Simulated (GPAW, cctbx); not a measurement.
# Spherical atoms fitted to a bonded crystal: BeS

BeS, cubic, space group F4̄3m (No. 216); a = 4.889 Å. X-ray intensities were simulated from a PBE density from GPAW (a 450 eV cutoff and 7 × 7 × 7 k-points), with known thermal motion and noise (60,000 counts for the strongest reflection, and 1 % on top), and then refined in cctbx with spherical atoms, as is usual. The goodness of fit tells how far the misfit exceeds the noise, for three ranges of the data; d is the spacing of the reflecting planes.

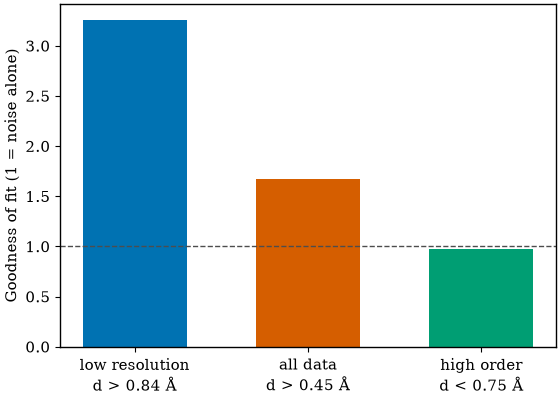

With the low-resolution data alone the goodness of fit is 3.3, with the high-order data 1.0. Electrons moved by bonding scatter mostly to low angles, and spherical atoms can't follow them there. In all three fits the displacement parameters stay within 5 % or three standard uncertainties of the true ones.

What the underlying runs cost (BeS), on shared hosts:

| program | run | level | atoms | k-mesh | cutoff | hardware | runs | wall time |
| --- | --- | --- | --- | --- | --- | --- | --- | --- |
| GPAW | SCF and density | PBE | 2 | 7×7×7 | 450 eV | 4 MPI ranks of Arm Neoverse V2 | 1 | 3.7 s |
| cctbx | simulated reflections | – | – | – | – | 1 thread of Arm Neoverse V2 | 1 | 0.25 s |
| cctbx | refinement | – | – | – | – | 1 thread of Arm Neoverse V2 | 3 | 0.35 to 0.38 s each |

Each time is that of one step. Some steps read the files of earlier runs, which need not all be listed here.
